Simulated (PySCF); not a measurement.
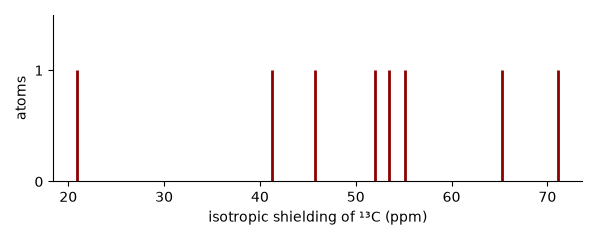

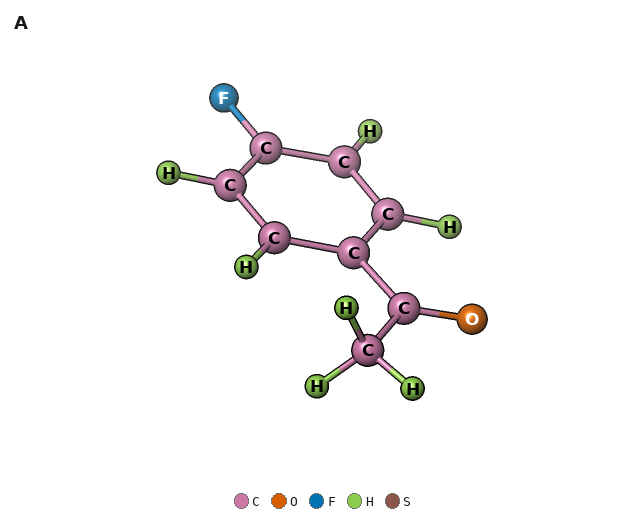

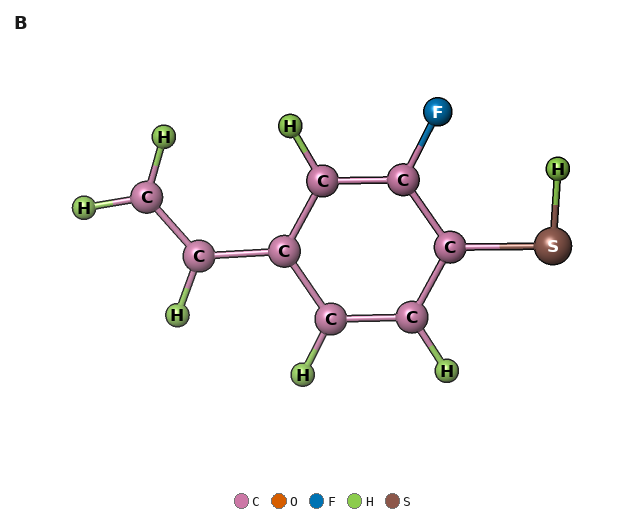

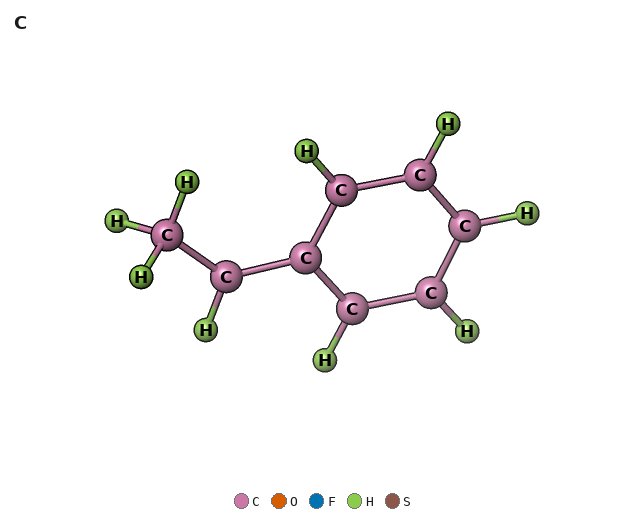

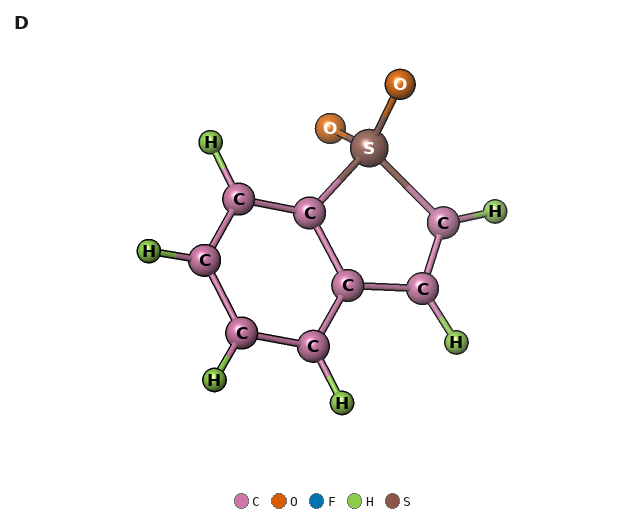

The sticks are computed shieldings of one of the molecules, for one fixed geometry (PBE0-D3(BJ)/def2-SVP) with near-equal lines merged to their mean. Low shielding means a high chemical shift. Method: GIAO PBE0/pcSseg-1 NMR shielding, non-relativistic, gas phase (PySCF 2.14.0).

### Match the spectrum to a structure.

B, `C=Cc1ccc(S)c(F)c1`. Its 8 C atoms give lines at 20.9, 41.3, 45.8, 52.0, 53.5, 55.2, 65.3, 71.1 ppm.

Timing: 4 timed runs behind this (PBE0/pcSseg-1 NMR shielding; inputs of 17 atoms) took 20 to 47 s of wall time each, on one thread (processor not recorded).
